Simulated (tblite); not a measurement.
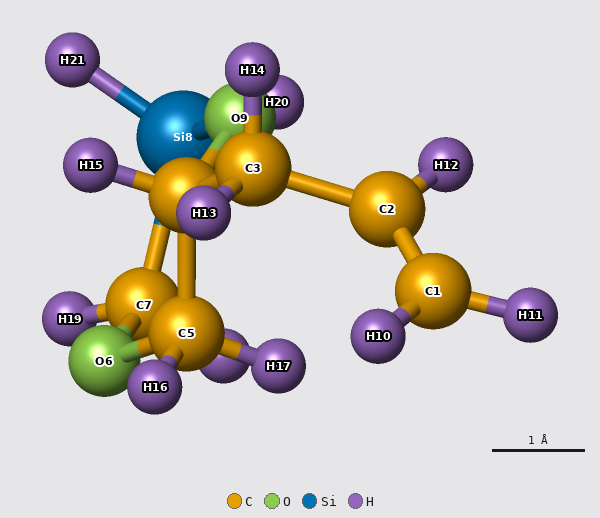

**Figure 1.** The input geometry (ball-and-stick view, seen at a tilt; atoms are numbered from 1 in the order of the input). Bond lengths as drawn: C–C 1.32 to 1.54 Å, C–H 1.09 to 1.11 Å, C–O 1.44 to 1.45 Å, C–Si 1.89 Å, H–Si 1.48 Å and O–Si 1.68 Å.

Geometry relaxation of C6H12O2Si

The run: geometry relaxation of C6H12O2Si. Method and program: GFN2-xTB geometry optimisation, gas phase (tblite 0.8.0).

Input file
```
{"job": {"xc": "GFN2-xTB", "basis": "xTB", "kind": "relax"}, "charge": 0, "multiplicity": 1}
C     -3.236700     0.493100    -0.194400
C     -2.250000    -0.385800    -0.121500
C     -1.376500    -0.595700     1.112100
C      0.112800    -0.318600     0.861700
C      0.368200     1.127600     0.390100
O      1.770300     1.461300     0.409400
C      2.531000     0.681200    -0.544700
Si     2.223100    -1.180500    -0.494300
O      0.611600    -1.337300    -0.044300
H     -3.510600     1.144400     0.640500
H     -3.836100     0.583000    -1.104200
H     -2.031600    -1.031100    -0.966000
H     -1.741700     0.046000     1.940300
H     -1.511600    -1.633500     1.428600
H      0.628600    -0.465700     1.830900
H     -0.133900     1.839700     1.062200
H     -0.001900     1.295700    -0.632400
H      2.290600     1.054100    -1.540200
H      3.590300     0.882200    -0.354900
H      2.441200    -1.810000    -1.819800
H      3.054000    -1.833200     0.539500
```

The first line tells a small driver script what to run in tblite; the rest is the geometry in Å.

Machine: 1 CPU thread, shared host.

Command:
```bash
OMP_NUM_THREADS=1 python <driver script> task.json out
```

Output
```
step      E/eV     max force
  0    -784.55731    1.515
  1    -784.66228    0.790
  2    -784.70901    0.397
  3    -784.72964    0.432
  4    -784.75224    0.351
  5    -784.76568    0.273
  6    -784.77670    0.253
  7    -784.78356    0.218
  8    -784.78891    0.196
  9    -784.79345    0.175
 10    -784.79851    0.168
 11    -784.80358    0.176
 12    -784.80782    0.161
 13    -784.81064    0.098
 14    -784.81245    0.092
 15    -784.81380    0.084
 16    -784.81504    0.077
 17    -784.81615    0.079
 18    -784.81715    0.074
 19    -784.81814    0.070
 20    -784.81916    0.077
 21    -784.82022    0.073
 22    -784.82136    0.094
 23    -784.82259    0.106
 24    -784.82381    0.090
 25    -784.82486    0.068
 26    -784.82573    0.071
 27    -784.82661    0.070
 28    -784.82760    0.083
 29    -784.82858    0.071
 30    -784.82946    0.067
 31    -784.83035    0.071
 32    -784.83147    0.104
 33    -784.83288    0.117
 34    -784.83431    0.085
 35    -784.83549    0.074
 36    -784.83644    0.070
 37    -784.83731    0.083
 38    -784.83806    0.077
 39    -784.83862    0.063
 40    -784.83907    0.052
 41    -784.83952    0.053
 42    -784.83994    0.055
 43    -784.84025    0.030
 44    -784.84025    0.030
 45    -784.84037    0.023
 46    -784.84063    0.035
 47    -784.84070    0.032
 48    -784.84085    0.029
 49    -784.84098    0.029
 50    -784.84109    0.028
 51    -784.84122    0.028
 52    -784.84136    0.029
 53    -784.84151    0.039
 54    -784.84168    0.040
 55    -784.84186    0.030
 56    -784.84202    0.029
 57    -784.84216    0.025
 58    -784.84230    0.026
 59    -784.84250    0.038
 60    -784.84276    0.052
 61    -784.84304    0.054
 62    -784.84331    0.043
 63    -784.84358    0.034
 64    -784.84385    0.039
 65    -784.84412    0.039
 66    -784.84434    0.034
 67    -784.84454    0.034
 68    -784.84473    0.038
 69    -784.84494    0.033
 70    -784.84512    0.031
 71    -784.84528    0.031
 72    -784.84543    0.031
 73    -784.84559    0.036
 74    -784.84574    0.025
 75    -784.84587    0.026
 76    -784.84598    0.025
 77    -784.84609    0.026
 78    -784.84618    0.021
 79    -784.84625    0.018
 80    -784.84630    0.018
 81    -784.84635    0.015
 82    -784.84640    0.016
 83    -784.84645    0.018
 84    -784.84651    0.019
 85    -784.84658    0.021
 86    -784.84666    0.027
 87    -784.84674    0.025
 88    -784.84683    0.025
 89    -784.84692    0.022
 90    -784.84701    0.022
 91    -784.84708    0.018
 92    -784.84713    0.016
 93    -784.84718    0.015
 94    -784.84723    0.017
 95    -784.84730    0.018
 96    -784.84737    0.016
 97    -784.84743    0.015
 98    -784.84749    0.016
 99    -784.84757    0.023
100    -784.84765    0.021
101    -784.84770    0.019
102    -784.84775    0.017
103    -784.84780    0.017
104    -784.84787    0.018
105    -784.84793    0.017
106    -784.84797    0.015
107    -784.84800    0.014
108    -784.84802    0.013
109    -784.84805    0.012
110    -784.84807    0.010
111    -784.84809    0.009
112    -784.84810    0.010
113    -784.84812    0.010
114    -784.84813    0.007
115    -784.84813    0.005
116    -784.84814    0.005
117    -784.84814    0.007
118    -784.84815    0.005
119    -784.84815    0.004
```

Trajectory as extended XYZ (Å, eV, eV/Å), 5 of the 12 frames kept, from step=0 to step=119
```
21
Properties=species:S:1:pos:R:3:forces:R:3 step=0 energy=-784.55731
C    -3.2367    0.4931   -0.1944   -0.1440   0.0360  -0.0810
C    -2.2500   -0.3858   -0.1215    0.2360   0.1300   0.5230
C    -1.3765   -0.5957    1.1121   -0.8330   0.3890  -0.3510
C     0.1128   -0.3186    0.8617   -0.0840  -0.6370  -0.0250
C     0.3682    1.1276    0.3901    0.9630  -0.0750  -0.1550
O     1.7703    1.4613    0.4094   -0.4990  -0.8220  -0.1610
C     2.5310    0.6812   -0.5447   -0.0360   0.5700   0.3160
Si    2.2231   -1.1805   -0.4943   -1.0490  -0.9290   0.3090
O     0.6116   -1.3373   -0.0443    0.9680   1.1610   0.1010
H    -3.5106    1.1444    0.6405    0.1680  -0.2980  -0.4230
H    -3.8361    0.5830   -1.1042    0.2310   0.0260   0.4780
H    -2.0316   -1.0311   -0.9660    0.0930   0.1000   0.1610
H    -1.7417    0.0460    1.9403    0.2520  -0.1960  -0.4500
H    -1.5116   -1.6335    1.4286    0.2270  -0.0030  -0.0510
H     0.6286   -0.4657    1.8309    0.0040   0.1590  -0.2910
H    -0.1339    1.8397    1.0622    0.2690  -0.2700  -0.1050
H    -0.0019    1.2957   -0.6324   -0.1220  -0.2370   0.0770
H     2.2906    1.0541   -1.5402    0.0270   0.2190  -0.2630
H     3.5903    0.8822   -0.3549   -0.2560   0.2890   0.0720
H     2.4412   -1.8100   -1.8198   -0.3020   0.2510   0.4390
H     3.0540   -1.8332    0.5395   -0.1130   0.1400  -0.1200
21
Properties=species:S:1:pos:R:3:forces:R:3 step=32 energy=-784.83147
C    -3.1840    0.4893   -0.2339    0.0060   0.0310  -0.0050
C    -2.1797   -0.3621   -0.1425   -0.0170  -0.0020  -0.0100
C    -1.3996   -0.6025    1.1106   -0.0250  -0.0030  -0.0150
C     0.0994   -0.3414    0.9364    0.0240  -0.0080  -0.0060
C     0.4012    1.0622    0.4077    0.0200   0.0450   0.0130
O     1.7736    1.3466    0.4429    0.0390   0.0730   0.0340
C     2.5160    0.7027   -0.5945   -0.0320  -0.0160   0.0050
Si    2.1741   -1.1753   -0.4892    0.0250  -0.0980   0.0240
O     0.6517   -1.3022    0.0650    0.0060  -0.0040  -0.0200
H    -3.4984    1.0828    0.6103    0.0010  -0.0200  -0.0060
H    -3.7408    0.6363   -1.1443    0.0420  -0.0320   0.0000
H    -1.8693   -0.9535   -0.9935   -0.0050   0.0160   0.0050
H    -1.7756    0.0286    1.9170    0.0070   0.0230   0.0060
H    -1.5114   -1.6483    1.4090   -0.0120  -0.0180  -0.0220
H     0.5921   -0.4406    1.9135    0.0030  -0.0040   0.0330
H    -0.0779    1.8122    1.0397   -0.0230   0.0010   0.0580
H     0.0110    1.1587   -0.6151   -0.0130  -0.0380  -0.0190
H     2.2255    1.1465   -1.5557    0.0240  -0.0070  -0.0510
H     3.5553    0.9662   -0.3989   -0.0330   0.0370  -0.0420
H     2.1080   -1.8597   -1.7724   -0.0180   0.0470   0.0400
H     3.1197   -1.7295    0.4865   -0.0210  -0.0240  -0.0240
21
Properties=species:S:1:pos:R:3:forces:R:3 step=64 energy=-784.84385
C    -3.1348    0.4850   -0.2905    0.0030  -0.0080  -0.0050
C    -2.1253   -0.3544   -0.1626   -0.0250  -0.0140   0.0190
C    -1.3986   -0.5962    1.1209    0.0350   0.0090   0.0140
C     0.1074   -0.3415    0.9905    0.0250   0.0040  -0.0020
C     0.4134    1.0700    0.4775    0.0010  -0.0020  -0.0070
O     1.7874    1.3494    0.4461   -0.0060  -0.0260  -0.0110
C     2.4664    0.7003   -0.6327    0.0040  -0.0040  -0.0030
Si    2.1577   -1.1826   -0.4832   -0.0040   0.0270  -0.0180
O     0.6565   -1.3044    0.1218    0.0070  -0.0040   0.0060
H    -3.4984    1.0582    0.5463   -0.0120   0.0270   0.0030
H    -3.6466    0.6294   -1.2253   -0.0130   0.0030  -0.0330
H    -1.7711   -0.9342   -1.0033    0.0120   0.0060  -0.0140
H    -1.8001    0.0397    1.9114   -0.0020  -0.0090   0.0090
H    -1.5230   -1.6437    1.4098   -0.0160   0.0150   0.0080
H     0.5826   -0.4544    1.9756   -0.0130  -0.0060   0.0070
H    -0.0341    1.8071    1.1489    0.0150  -0.0040   0.0080
H    -0.0233    1.1846   -0.5254   -0.0150   0.0000   0.0010
H     2.1014    1.1168   -1.5831   -0.0120  -0.0120   0.0180
H     3.5100    0.9936   -0.5269   -0.0080   0.0050   0.0180
H     2.0339   -1.8513   -1.7678    0.0020  -0.0130  -0.0150
H     3.1294   -1.7545    0.4507    0.0210   0.0110  -0.0010
21
Properties=species:S:1:pos:R:3:forces:R:3 step=86 energy=-784.84666
C    -3.1189    0.4794   -0.3307   -0.0020   0.0010   0.0070
C    -2.1140   -0.3597   -0.1657    0.0070  -0.0070  -0.0080
C    -1.3983   -0.5828    1.1292   -0.0180  -0.0010  -0.0080
C     0.1134   -0.3534    1.0054   -0.0140  -0.0010   0.0080
C     0.4281    1.0675    0.5242   -0.0010  -0.0050  -0.0050
O     1.8026    1.3328    0.4576    0.0030  -0.0100   0.0080
C     2.4425    0.7022   -0.6554   -0.0020  -0.0050   0.0010
Si    2.1496   -1.1804   -0.4990   -0.0030  -0.0050   0.0050
O     0.6542   -1.3067    0.1212   -0.0010   0.0110   0.0040
H    -3.4949    1.0792    0.4828    0.0020  -0.0020  -0.0080
H    -3.6173    0.5981   -1.2783    0.0220  -0.0030   0.0150
H    -1.7501   -0.9569   -0.9907    0.0030   0.0010   0.0000
H    -1.7951    0.0741    1.9048    0.0030   0.0030  -0.0020
H    -1.5479   -1.6209    1.4392    0.0070   0.0020  -0.0010
H     0.5824   -0.4937    1.9896    0.0000   0.0030   0.0100
H     0.0126    1.7887    1.2327    0.0110  -0.0030  -0.0040
H    -0.0405    1.2181   -0.4595   -0.0040   0.0030  -0.0100
H     2.0334    1.1246   -1.5840    0.0030  -0.0030  -0.0040
H     3.4873    1.0012   -0.5858   -0.0070   0.0140  -0.0010
H     2.0199   -1.8717   -1.7720   -0.0050   0.0090   0.0060
H     3.1422   -1.7229    0.4329   -0.0050  -0.0010  -0.0140
21
Properties=species:S:1:pos:R:3:forces:R:3 step=119 energy=-784.84815
C    -3.0798    0.4740   -0.3678    0.0000   0.0000  -0.0010
C    -2.0861   -0.3712   -0.1699   -0.0020  -0.0010   0.0010
C    -1.4004   -0.5812    1.1427    0.0000   0.0010   0.0000
C     0.1132   -0.3515    1.0415   -0.0010   0.0010  -0.0010
C     0.4308    1.0677    0.5558   -0.0020   0.0000   0.0010
O     1.8052    1.3250    0.4669   -0.0020  -0.0020  -0.0020
C     2.4169    0.7045   -0.6671    0.0000  -0.0030   0.0000
Si    2.1281   -1.1784   -0.5125    0.0000  -0.0010   0.0000
O     0.6615   -1.3109    0.1698    0.0010   0.0020   0.0000
H    -3.4713    1.0861    0.4286    0.0020  -0.0010   0.0010
H    -3.5514    0.5859   -1.3290    0.0010   0.0010  -0.0020
H    -1.7059   -0.9787   -0.9799   -0.0020  -0.0030   0.0020
H    -1.8123    0.0845    1.9027    0.0010   0.0020   0.0000
H    -1.5543   -1.6160    1.4607    0.0010   0.0010   0.0010
H     0.5700   -0.4869    2.0324    0.0010  -0.0020  -0.0030
H     0.0321    1.7904    1.2722   -0.0010   0.0010   0.0020
H    -0.0528    1.2236   -0.4201    0.0020  -0.0010  -0.0010
H     1.9820    1.1312   -1.5820    0.0020   0.0010   0.0020
H     3.4617    1.0078   -0.6239    0.0000  -0.0010   0.0020
H     1.9464   -1.8516   -1.7894   -0.0010   0.0020   0.0000
H     3.1574   -1.7374    0.3667    0.0000   0.0020  -0.0010
```

Results in brief

- outcome: converged
- total energy: −784.8482 eV
- wall time: 1.2 s
- peak memory: 0.2 GiB

Hardware: one thread of Intel Xeon at 2.8 GHz. The machine was shared with other jobs.
